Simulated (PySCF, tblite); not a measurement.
# AgClF−, a complex of two parts: infrared bands, interaction energy, NMR shifts, core binding energies and electronic excitations

Aim: the infrared bands, interaction energy, NMR shifts, core binding energies and electronic excitations of `[Cl][Ag]` with `[F-]`.

Programs: tblite 0.8.0 and PySCF 2.14.0. All values are calculated, for the isolated system unless a continuum is named. Atoms count from 0, parts from 1.

## Step 1: The system as given

3 atoms, charge -1, multiplicity 1; geometry: rigid parts in contact. Parts: 1 = atoms 0–1, `[Cl][Ag]`, charge 0; 2 = atom 2, `[F-]`, charge -1.

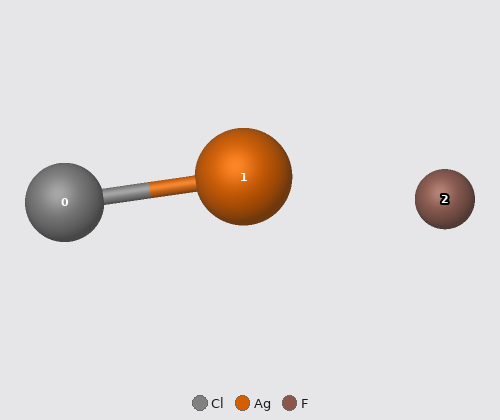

The starting geometry (chlorine grey, silver orange, fluorine brown), atoms numbered.

## Step 2: Docking the parts with GFN2-xTB

What the job is given:

```
{"job": {"kind": "dock", "xc": "GFN2-xTB", "basis": "xTB"}, "charge": -1, "multiplicity": 1, "parts": [{"atoms": "0-1", "charge": 0, "multiplicity": 1}, {"atoms": "2-2", "charge": -1, "multiplicity": 1}]}
Cl    -0.931843     0.407676    -0.432877
Ag     0.931843    -0.407676     0.432877
F      2.639148    -1.785723     1.588817
```

Level: GFN2-xTB search for minima from random contacts, gas phase.

On the command line:

```
$ OMP_NUM_THREADS=1 python cluster_run.py task.json out
```

One launch serves the whole session: the jobs run in the order shown.

Output:

```text
step      E/eV     max force
  0    -366.90327    2.254
  1    -367.00938    1.876
  2    -367.31937    0.842
  3    -367.34568    0.765
  4    -367.35957    0.693
  5    -367.40711    0.536
  6    -367.43221    0.478
  7    -367.44603    0.166
  8    -367.44682    0.151
  9    -367.44874    0.175
 10    -367.45287    0.235
 11    -367.45668    0.210
 12    -367.45855    0.099
 13    -367.45892    0.017
 14    -367.45894    0.001

distinct minima (kcal/mol above the lowest): 0.00
binding energy -78.972 kcal/mol
```

Relaxation path:

| step | energy from step 0 (eV) | largest force (eV/Å) |
| --- | --- | --- |
| 0 | 0.0000 | 2.2539 |
| 1 | -0.1061 | 1.8760 |
| 2 | -0.4161 | 0.8418 |
| 3 | -0.4424 | 0.7652 |
| 4 | -0.4563 | 0.6929 |
| 5 | -0.5038 | 0.5359 |
| 6 | -0.5289 | 0.4771 |
| 7 | -0.5428 | 0.1654 |
| 8 | -0.5435 | 0.1512 |
| 9 | -0.5455 | 0.1747 |
| 10 | -0.5496 | 0.2350 |
| 11 | -0.5534 | 0.2099 |
| 12 | -0.5553 | 0.0986 |
| 13 | -0.5556 | 0.0169 |
| 14 | -0.5557 | 0.0010 |

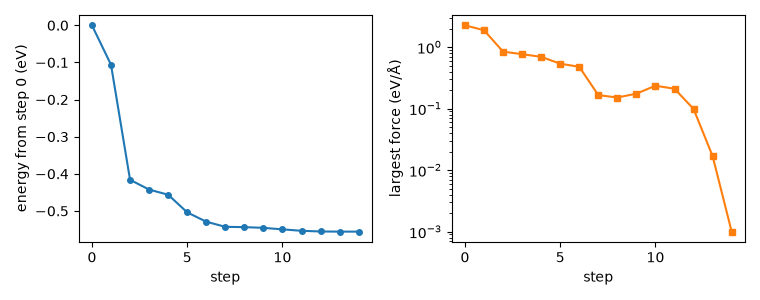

Energy and force, step by step.

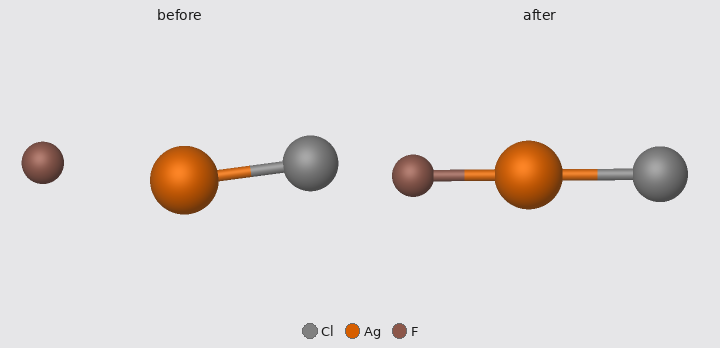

The geometry before (left) and after (right).

Distances of close pairs at the start and the end, largest changes first:

| bond | before (Å) | after (Å) | change (Å) |
| --- | --- | --- | --- |
| Ag1–F2 | 2.480 | 2.006 | -0.474 |
| Cl0–Ag1 | 2.211 | 2.286 | +0.075 |

Bonds that formed: Ag1–F2.

Contacts between the parts in the structure taken on (a selection, picked against the atoms' radii; other short pairs can be missing):

| atoms | distance (Å) | kind (by distance and angle) | angle (°) |
| --- | --- | --- | --- |
| Ag1···F2 | 2.01 | bonding distance | – |

## Step 3: Harmonic vibrations: GFN2-xTB

What the job is given:

```
{"job": {"kind": "ir", "xc": "GFN2-xTB", "basis": "xTB"}, "charge": -1, "multiplicity": 1, "parts": [{"atoms": "0-1", "charge": 0, "multiplicity": 1}, {"atoms": "2-2", "charge": -1, "multiplicity": 1}]}
Cl    -0.813482     0.425271    -0.417779
Ag     0.951516    -0.638972     0.570041
F      2.501114    -1.572023     1.436555
```

Method: GFN2-xTB harmonic vibrations, gas phase.

Output:

```text
mode    cm-1     km/mol
  1      93.2     28.83
  2      93.2     28.84
  3     242.0      6.91
  4     389.1     95.97
```

The strongest bands and the atoms that carry them:

| cm⁻¹ | km/mol | atoms |
| --- | --- | --- |
| 93 | 28.8 | F2 49 %, Ag1 31 %, Cl0 20 % |
| 93 | 28.8 | F2 49 %, Ag1 31 %, Cl0 20 % |
| 242 | 6.9 | Cl0 75 %, F2 13 %, Ag1 12 % |
| 389 | 96.0 | F2 75 %, Ag1 22 % |

Strongest bands of the parts alone (cm⁻¹, km/mol): part 1: 312 (13). Tight-binding stretches of bonds to Ge, As and heavier atoms can be hundreds of cm⁻¹ off.

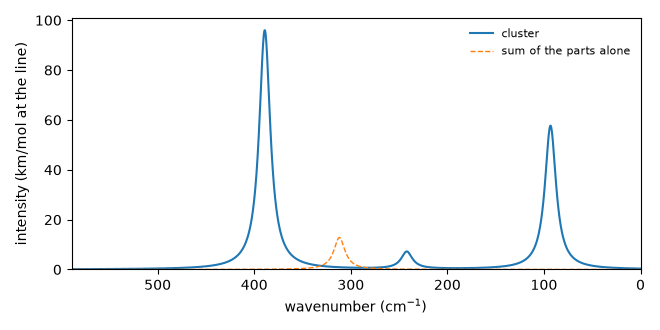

Infrared spectrum, unscaled, lines 14 cm⁻¹ wide, with the parts alone dashed.

On forming the cluster at 298.15 K and 1 atm (harmonic, kcal/mol): zero-point energy +0.72, all enthalpy terms beyond the electronic energy +0.44, −TΔS +7.52.

## Step 4: Geometry optimisation at PBE0-D3(BJ)/def2-SVPD

What the job is given:

```
{"job": {"xc": "PBE0", "basis": "def2-SVPD", "d3": "d3bj", "grid": 2, "kind": "geom"}, "charge": -1, "multiplicity": 1, "parts": [{"atoms": "0-1", "charge": 0, "multiplicity": 1}, {"atoms": "2-2", "charge": -1, "multiplicity": 1}]}
Cl    -0.813482     0.425271    -0.417779
Ag     0.951516    -0.638972     0.570041
F      2.501114    -1.572023     1.436555
```

Output:

```text
step   0  E = -706.69482272  max force = 0.010310
step   1  E = -706.69566027  max force = 0.004750
step   2  E = -706.69593937  max force = 0.002520
step   3  E = -706.69600162  max force = 0.000587
step   4  E = -706.69600316  max force = 0.000173
optimisation converged
```

It took 13 s on 1 thread of Arm Neoverse V1, shared host; peak memory 0.37 GiB.

Along the way:

| step | energy from step 0 (eV) | largest force component (eV/Å) |
| --- | --- | --- |
| 0 | 0.0000 | 0.5302 |
| 1 | -0.0228 | 0.2443 |
| 2 | -0.0304 | 0.1296 |
| 3 | -0.0321 | 0.0302 |
| 4 | -0.0321 | 0.0089 |

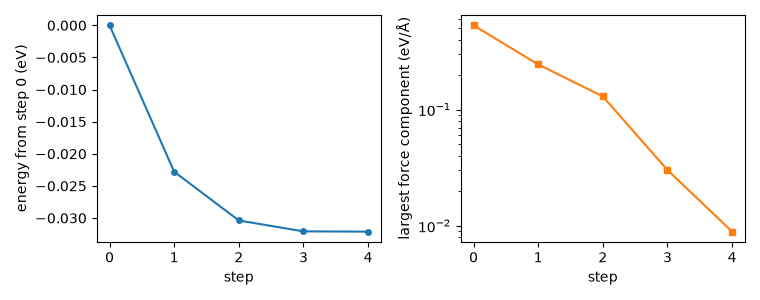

Energy and force, step by step.

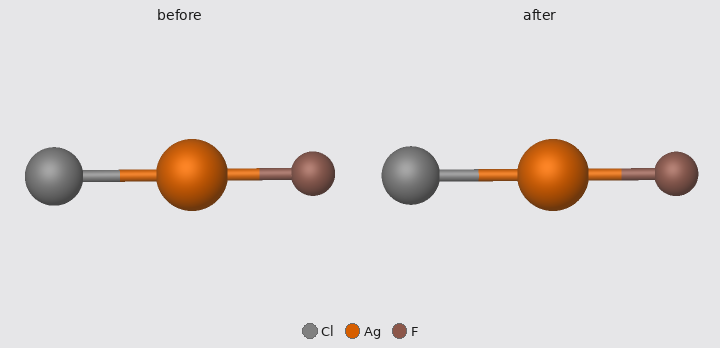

The geometry before (left) and after (right).

Close pairs (by a distance rule), those that changed most:

| bond | before (Å) | after (Å) | change (Å) |
| --- | --- | --- | --- |
| Cl0–Ag1 | 2.286 | 2.357 | +0.072 |
| Ag1–F2 | 2.006 | 2.041 | +0.036 |

The final coordinates are the input of the step that follows.

| at the end point | value |
| --- | --- |
| point group (found at 0.08 Å tolerance) | C∞v |
| rotational constants (GHz, main isotopes) | 1.932, 1.932 |

Contacts at the end point (a selection, picked against the atoms' radii; other short pairs can be missing):

| atoms | distance (Å) | kind (by distance and angle) | angle (°) |
| --- | --- | --- | --- |
| Ag1···F2 | 2.04 | bonding distance | – |

Against the parts relaxed at this level the binding energy is -75.40 kcal/mol, without counterpoise.

## Step 5: Counterpoise and decomposition: PBE0-D3(BJ)/def2-TZVPD

What the job is given:

```
{"job": {"kind": "inter", "xc": "PBE0", "basis": "def2-TZVPD", "disp": "d3bj", "pairs": false}, "charge": -1, "multiplicity": 1, "parts": [{"atoms": "0-1", "charge": 0, "multiplicity": 1}, {"atoms": "2-2", "charge": -1, "multiplicity": 1}]}
Cl    -0.882909     0.445348    -0.468534
Ag     0.931063    -0.646793     0.567666
F      2.508346    -1.590145     1.455877
```

Method: PBE0-D3(BJ)/def2-TZVPD interaction energy, counterpoise and uncorrected, gas phase.

Output:

```text
part 1, own basis, geometry of the cluster
coarse grid: 14528 points
cycle   1  E = -605.5296663231  dE = -9.322e+00  |g| = 3.167e+00  |ddm| = 5.733e+00
cycle   2  E = -580.0498399150  dE =  2.548e+01  |g| = 6.326e+00  |ddm| = 1.391e+01
cycle   3  E = -604.4605886310  dE = -2.441e+01  |g| = 2.914e+00  |ddm| = 1.468e+01
cycle   4  E = -606.5846501574  dE = -2.124e+00  |g| = 1.653e+00  |ddm| = 5.236e+00
cycle   5  E = -606.9876221795  dE = -4.030e-01  |g| = 6.473e-01  |ddm| = 1.468e+00
cycle   6  E = -607.0753692322  dE = -8.775e-02  |g| = 1.112e-01  |ddm| = 7.535e-01
cycle   7  E = -607.0769565207  dE = -1.587e-03  |g| = 1.510e-02  |ddm| = 7.057e-02
cycle   8  E = -607.0770084955  dE = -5.197e-05  |g| = 6.006e-03  |ddm| = 1.220e-02
cycle   9  E = -607.0770140234  dE = -5.528e-06  |g| = 1.406e-03  |ddm| = 4.585e-03
final grid: 26192 points
cycle  10  E = -607.0768882258  dE = -1.281e-07  |g| = 1.296e-03  |ddm| = 1.651e-03
cycle  11  E = -607.0768882160  dE =  9.794e-09  |g| = 1.328e-03  |ddm| = 1.447e-03
cycle  12  E = -607.0768884855  dE = -2.694e-07  |g| = 1.287e-04  |ddm| = 7.551e-04
cycle  13  E = -607.0768884879  dE = -2.443e-09  |g| = 1.217e-05  |ddm| = 7.564e-05
cycle  14  E = -607.0768884879  dE = -2.524e-11  |g| = 6.948e-06  |ddm| = 2.166e-05
converged SCF energy = -607.0768884879

part 2, own basis, geometry of the cluster
coarse grid: 1088 points
cycle   1  E = -99.6480299908  dE = -8.108e-02  |g| = 8.599e-01  |ddm| = 3.156e-01
cycle   2  E = -97.8823061729  dE =  1.766e+00  |g| = 3.110e+00  |ddm| = 2.037e+00
cycle   3  E = -99.7922027745  dE = -1.910e+00  |g| = 7.027e-02  |ddm| = 1.718e+00
cycle   4  E = -99.7924511220  dE = -2.483e-04  |g| = 5.277e-02  |ddm| = 6.585e-02
cycle   5  E = -99.7928802840  dE = -4.292e-04  |g| = 8.706e-03  |ddm| = 1.832e-02
cycle   6  E = -99.7928921043  dE = -1.182e-05  |g| = 1.037e-03  |ddm| = 3.146e-03
cycle   7  E = -99.7928922756  dE = -1.713e-07  |g| = 4.564e-06  |ddm| = 4.256e-04
final grid: 11608 points
cycle   8  E = -99.7963210859  dE = -3.387e-06  |g| = 9.094e-04  |ddm| = 3.670e-03
cycle   9  E = -99.7963207951  dE =  2.908e-07  |g| = 1.611e-03  |ddm| = 9.527e-04
cycle  10  E = -99.7963211908  dE = -3.957e-07  |g| = 1.338e-04  |ddm| = 7.234e-04
cycle  11  E = -99.7963211937  dE = -2.821e-09  |g| = 9.473e-06  |ddm| = 6.123e-05
cycle  12  E = -99.7963211937  dE = -1.560e-11  |g| = 5.050e-07  |ddm| = 4.784e-06
converged SCF energy = -99.7963211937

part 1, own basis, relaxed alone
coarse grid: 14528 points
cycle   1  E = -605.5445257467  dE = -9.323e+00  |g| = 3.161e+00  |ddm| = 5.736e+00
cycle   2  E = -580.2211708736  dE =  2.532e+01  |g| = 6.344e+00  |ddm| = 1.458e+01
cycle   3  E = -604.5549747652  dE = -2.433e+01  |g| = 2.857e+00  |ddm| = 1.536e+01
cycle   4  E = -606.5946174313  dE = -2.040e+00  |g| = 1.633e+00  |ddm| = 5.453e+00
cycle   5  E = -607.0098491731  dE = -4.152e-01  |g| = 5.878e-01  |ddm| = 1.413e+00
cycle   6  E = -607.0760169538  dE = -6.617e-02  |g| = 1.092e-01  |ddm| = 6.300e-01
cycle   7  E = -607.0774678792  dE = -1.451e-03  |g| = 1.935e-02  |ddm| = 6.910e-02
cycle   8  E = -607.0775633934  dE = -9.551e-05  |g| = 8.699e-03  |ddm| = 1.764e-02
cycle   9  E = -607.0775743508  dE = -1.096e-05  |g| = 1.415e-03  |ddm| = 4.712e-03
cycle  10  E = -607.0775746509  dE = -3.001e-07  |g| = 4.674e-04  |ddm| = 1.978e-03
final grid: 26192 points
cycle  11  E = -607.0775567719  dE =  1.278e-08  |g| = 7.403e-04  |ddm| = 1.660e-03
cycle  12  E = -607.0775565851  dE =  1.868e-07  |g| = 1.155e-03  |ddm| = 2.070e-03
cycle  13  E = -607.0775569182  dE = -3.331e-07  |g| = 7.004e-05  |ddm| = 1.214e-03
cycle  14  E = -607.0775569190  dE = -7.710e-10  |g| = 9.733e-06  |ddm| = 4.954e-05
converged SCF energy = -607.0775569190

part 2, own basis, relaxed alone: E = -99.7963211937 (as before)

cluster
final grid: 37792 points
cycle   1  E = -706.9795059312  dE = -4.900e-02  |g| = 2.682e-01  |ddm| = 7.702e-01
cycle   2  E = -706.9598037175  dE =  1.970e-02  |g| = 4.535e-01  |ddm| = 4.390e-01
cycle   3  E = -706.9927541759  dE = -3.295e-02  |g| = 2.672e-02  |ddm| = 2.478e-01
cycle   4  E = -706.9928297718  dE = -7.560e-05  |g| = 1.858e-02  |ddm| = 2.361e-02
cycle   5  E = -706.9928819335  dE = -5.216e-05  |g| = 4.763e-03  |ddm| = 1.528e-02
cycle   6  E = -706.9928861377  dE = -4.204e-06  |g| = 1.420e-03  |ddm| = 4.853e-03
cycle   7  E = -706.9928864259  dE = -2.882e-07  |g| = 3.945e-04  |ddm| = 1.069e-03
cycle   8  E = -706.9928864628  dE = -3.695e-08  |g| = 7.931e-05  |ddm| = 4.879e-04
cycle   9  E = -706.9928864641  dE = -1.263e-09  |g| = 1.383e-05  |ddm| = 8.999e-05
cycle  10  E = -706.9928864641  dE = -3.740e-11  |g| = 3.695e-06  |ddm| = 1.335e-05
converged SCF energy = -706.9928864641

part 1 in the basis of the cluster
final grid: 37792 points
cycle   1  E = -607.0777167860  dE = -8.289e-04  |g| = 3.857e-03  |ddm| = 4.673e-01
cycle   2  E = -607.0777201175  dE = -3.331e-06  |g| = 2.572e-03  |ddm| = 2.027e-02
cycle   3  E = -607.0777211257  dE = -1.008e-06  |g| = 8.393e-04  |ddm| = 3.929e-03
cycle   4  E = -607.0777212704  dE = -1.446e-07  |g| = 3.702e-04  |ddm| = 1.180e-03
cycle   5  E = -607.0777212997  dE = -2.934e-08  |g| = 8.697e-05  |ddm| = 6.129e-04
cycle   6  E = -607.0777213012  dE = -1.469e-09  |g| = 2.644e-05  |ddm| = 7.419e-05
cycle   7  E = -607.0777213013  dE = -1.221e-10  |g| = 6.706e-06  |ddm| = 3.018e-05
converged SCF energy = -607.0777213013

part 2 in the basis of the cluster
final grid: 37792 points
cycle   1  E = -99.7964092276  dE = -6.117e-05  |g| = 9.512e-04  |ddm| = 5.408e-02
cycle   2  E = -99.7964096653  dE = -4.377e-07  |g| = 1.524e-03  |ddm| = 6.622e-03
cycle   3  E = -99.7964100328  dE = -3.675e-07  |g| = 2.006e-04  |ddm| = 9.413e-04
cycle   4  E = -99.7964100523  dE = -1.949e-08  |g| = 1.153e-05  |ddm| = 1.030e-03
cycle   5  E = -99.7964100524  dE = -1.161e-10  |g| = 2.718e-06  |ddm| = 7.872e-05
converged SCF energy = -99.7964100524

Interaction energy (kcal/mol)
  counterpoise      -74.827
  uncorrected       -75.389
  dispersion part    -0.307
  deformation         0.420
  binding           -74.406

Decomposition of the uncorrected value (kcal/mol)
  electrostatic    -111.481
  Pauli              75.542
  orbital           -39.142
  dispersion         -0.307

Charge of each part in the cluster: -0.159 -0.841
```

It took 7.6 s on 1 thread of Arm Neoverse V1, shared host; peak memory 0.44 GiB.

Contacts at this geometry (a selection, picked against the atoms' radii; other short pairs can be missing):

| atoms | distance (Å) | kind (by distance and angle) | angle (°) |
| --- | --- | --- | --- |
| Ag1···F2 | 2.04 | bonding distance | – |

The decomposition goes in steps from the parts' own densities: electrostatics between them unchanged, then the rise on making their orbitals orthogonal (called Pauli here; it holds the exchange-correlation between the parts too, so it can be small or negative at long range), then orbital relaxation, then the dispersion term. Charges of the parts share the cluster's density out in proportion to the parts' own densities.

The SCF energies in the log hold no dispersion term; the tabulated energies do.

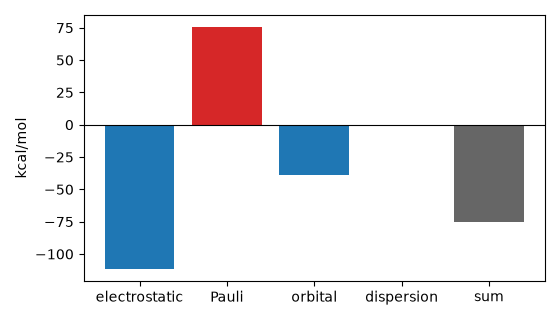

The terms of the uncorrected interaction energy.

The parts:

| part | SMILES | deformation (kcal/mol) | HOMO alone (eV) | charge in the cluster (e) |
| --- | --- | --- | --- | --- |
| 1 | [Cl][Ag] | 0.42 | -7.55 | -0.159 |
| 2 | [F-] | 0.00 | -0.18 | -0.841 |

## Step 6: NMR shieldings: PBE0/def2-SVP+pcSseg-1

What the job is given:

```
{"job": {"kind": "nmr", "xc": "PBE0", "basis": {"default": "pcSseg-1", "Ag": "def2-SVP"}}, "charge": -1, "multiplicity": 1, "parts": [{"atoms": "0-1", "charge": 0, "multiplicity": 1}, {"atoms": "2-2", "charge": -1, "multiplicity": 1}]}
Cl    -0.882909     0.445348    -0.468534
Ag     0.931063    -0.646793     0.567666
F      2.508346    -1.590145     1.455877
```

With the program's defaults for keys left out, this is: GIAO PBE0/pcSseg-1 Ag:def2-SVP NMR shielding, scalar relativity only through core potentials, gas phase.

Output:

```text
coarse grid: 19824 points
cycle   1  E = -705.9520030026  dE = -1.181e+01  |g| = 1.753e+00  |ddm| = 3.854e+00
cycle   2  E = -690.6206155689  dE =  1.533e+01  |g| = 5.821e+00  |ddm| = 9.907e+00
cycle   3  E = -706.6290256280  dE = -1.601e+01  |g| = 1.055e+00  |ddm| = 9.313e+00
cycle   4  E = -706.7942551806  dE = -1.652e-01  |g| = 6.642e-01  |ddm| = 1.193e+00
cycle   5  E = -706.8626422937  dE = -6.839e-02  |g| = 8.925e-02  |ddm| = 3.821e-01
cycle   6  E = -706.8647191295  dE = -2.077e-03  |g| = 3.990e-02  |ddm| = 1.399e-01
cycle   7  E = -706.8650904907  dE = -3.714e-04  |g| = 9.800e-03  |ddm| = 4.672e-02
cycle   8  E = -706.8651053717  dE = -1.488e-05  |g| = 2.757e-03  |ddm| = 7.888e-03
cycle   9  E = -706.8651069378  dE = -1.566e-06  |g| = 4.650e-04  |ddm| = 2.395e-03
final grid: 37792 points
cycle  10  E = -706.8648846570  dE = -3.203e-07  |g| = 4.971e-04  |ddm| = 1.372e-03
cycle  11  E = -706.8648846131  dE =  4.390e-08  |g| = 6.916e-04  |ddm| = 1.099e-03
cycle  12  E = -706.8648847101  dE = -9.696e-08  |g| = 1.040e-04  |ddm| = 6.414e-04
cycle  13  E = -706.8648847117  dE = -1.570e-09  |g| = 2.383e-05  |ddm| = 7.430e-05
cycle  14  E = -706.8648847117  dE = -7.708e-11  |g| = 1.055e-05  |ddm| = 2.315e-05
converged SCF energy = -706.8648847117

GIAO shielding tensors (ppm)
atom      isotropic    diamagn.    paramagn.     s11        s22        s33       span
  0 Cl    1203.419    1148.213      55.207   1157.134   1226.559   1226.565     69.431
  1 Ag         nan         nan         nan        nan        nan        nan        nan
  2 F      475.525     473.453       2.073    466.987    466.991    492.598     25.611

== part 1 alone, relaxed ==
coarse grid: 14528 points
cycle   1  E = -606.2620108930  dE = -1.174e+01  |g| = 1.572e+00  |ddm| = 3.717e+00
cycle   2  E = -591.7923646441  dE =  1.447e+01  |g| = 5.778e+00  |ddm| = 7.713e+00
cycle   3  E = -606.9750714957  dE = -1.518e+01  |g| = 3.411e-01  |ddm| = 6.761e+00
cycle   4  E = -606.9815569404  dE = -6.485e-03  |g| = 2.996e-01  |ddm| = 6.581e-01
cycle   5  E = -607.0075486564  dE = -2.599e-02  |g| = 7.055e-02  |ddm| = 4.708e-01
cycle   6  E = -607.0086942215  dE = -1.146e-03  |g| = 1.595e-02  |ddm| = 7.174e-02
cycle   7  E = -607.0087511431  dE = -5.692e-05  |g| = 2.744e-03  |ddm| = 1.424e-02
cycle   8  E = -607.0087531701  dE = -2.027e-06  |g| = 4.196e-04  |ddm| = 3.223e-03
final grid: 26192 points
cycle   9  E = -607.0087902839  dE = -5.724e-08  |g| = 3.215e-04  |ddm| = 1.026e-03
cycle  10  E = -607.0087902699  dE =  1.400e-08  |g| = 3.771e-04  |ddm| = 8.103e-04
cycle  11  E = -607.0087903093  dE = -3.940e-08  |g| = 6.129e-05  |ddm| = 5.285e-04
cycle  12  E = -607.0087903100  dE = -7.731e-10  |g| = 4.020e-06  |ddm| = 5.811e-05
converged SCF energy = -607.0087903100

GIAO shielding tensors (ppm)
atom      isotropic    diamagn.    paramagn.     s11        s22        s33       span
  0 Cl    1044.706    1146.233    -101.527    988.933    988.940   1156.244    167.311
  1 Ag         nan         nan         nan        nan        nan        nan        nan

== part 2 alone, relaxed ==
coarse grid: 1088 points
cycle   1  E = -99.5724675011  dE = -7.418e-02  |g| = 8.646e-01  |ddm| = 3.194e-01
cycle   2  E = -99.5246424168  dE =  4.783e-02  |g| = 1.097e+00  |ddm| = 8.768e-01
cycle   3  E = -99.6848712430  dE = -1.602e-01  |g| = 2.495e-02  |ddm| = 4.594e-01
cycle   4  E = -99.6849461143  dE = -7.487e-05  |g| = 5.389e-04  |ddm| = 9.328e-03
cycle   5  E = -99.6849461617  dE = -4.741e-08  |g| = 1.887e-05  |ddm| = 2.794e-04
final grid: 11608 points
cycle   6  E = -99.6962980273  dE = -2.800e-06  |g| = 3.313e-04  |ddm| = 2.720e-03
cycle   7  E = -99.6962980296  dE = -2.292e-09  |g| = 3.790e-04  |ddm| = 3.160e-04
cycle   8  E = -99.6962980477  dE = -1.812e-08  |g| = 9.318e-06  |ddm| = 1.573e-04
cycle   9  E = -99.6962980477  dE = -1.486e-11  |g| = 1.427e-06  |ddm| = 6.969e-06
converged SCF energy = -99.6962980477

GIAO shielding tensors (ppm)
atom      isotropic    diamagn.    paramagn.     s11        s22        s33       span
  0 F      482.110     482.110      -0.000    482.110    482.110    482.110      0.000
```

Run time: 4.9 s. Hardware: 1 thread of Arm Neoverse V1, shared host; peak memory 0.44 GiB.

No reference compound was run at this level, so shieldings alone are listed.

| atoms | environment | σ (ppm) |
| --- | --- | --- |
| Cl0 | chlorine bonded to Ag | 1203 |
| F2 | fluorine bonded to Ag | 475.5 |

Atoms past Kr carry core potentials, so their printed shieldings have no meaning and are left out of the table.

Charges from the same density, by scheme (e):

| atoms | Mulliken | ESP fit |
| --- | --- | --- |
| Cl0 | -0.60 | -0.63 |
| Ag1 | 0.22 | 0.23 |
| F2 | -0.62 | -0.60 |

Mulliken charges:

| atom | value (e) |
| --- | --- |
| Cl0 | -0.60 |
| Ag1 | 0.22 |
| F2 | -0.62 |

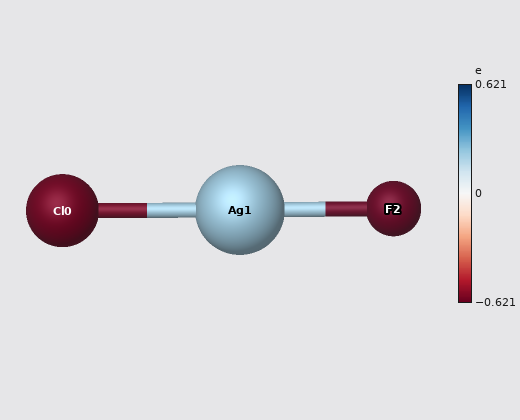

Mulliken charges, as colours on the atoms.

Mayer bond orders: Cl0–Ag1 0.70, Ag1–F2 0.65.

With diffuse functions Mulliken charges and Mayer bond orders lose their meaning; the other schemes are steadier.

What binding changes (parts relaxed alone, same level, their own basis):

| atom | σ alone (ppm) | σ in the cluster | shift on binding (ppm) |
| --- | --- | --- | --- |
| Cl0 | 1044.71 | 1203.42 | -158.71 |
| F2 | 482.11 | 475.53 | +6.58 |

(Part 1 of 3 ends here.)
